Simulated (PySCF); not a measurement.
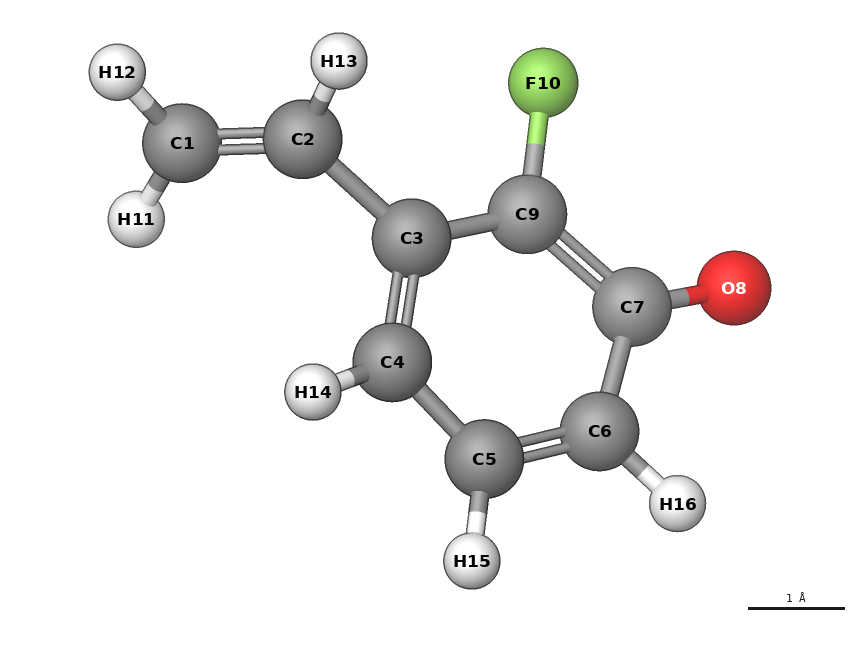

Orthographic view with a scale bar. The species has charge −1 and is a spin singlet. Geometry: a frame of a GFN2-xTB molecular-dynamics simulation, not a minimum.

Give an XYZ file in the frame of the picture: x to the right, y up, z towards the viewer, origin at the mean of the atomic positions.

```xyz
16
C8H6FO
C   -2.58   1.43   0.03
C   -1.32   1.47   0.37
C   -0.18   0.43   0.11
C   -0.38  -0.86   0.50
C    0.58  -1.88   0.39
C    1.78  -1.59  -0.20
C    2.12  -0.28  -0.84
O    3.19  -0.09  -1.53
C    1.03   0.68  -0.56
F    1.20   2.06  -0.99
H   -3.06   0.63  -0.57
H   -3.26   2.17   0.60
H   -0.94   2.29   0.95
H   -1.21  -1.18   1.15
H    0.45  -2.94   0.84
H    2.60  -2.34  -0.24
```

Time and hardware: the PBE0/pcSseg-1 NMR shielding run behind this (16 atoms in its input) took 80 s of wall time on one thread (processor not recorded).
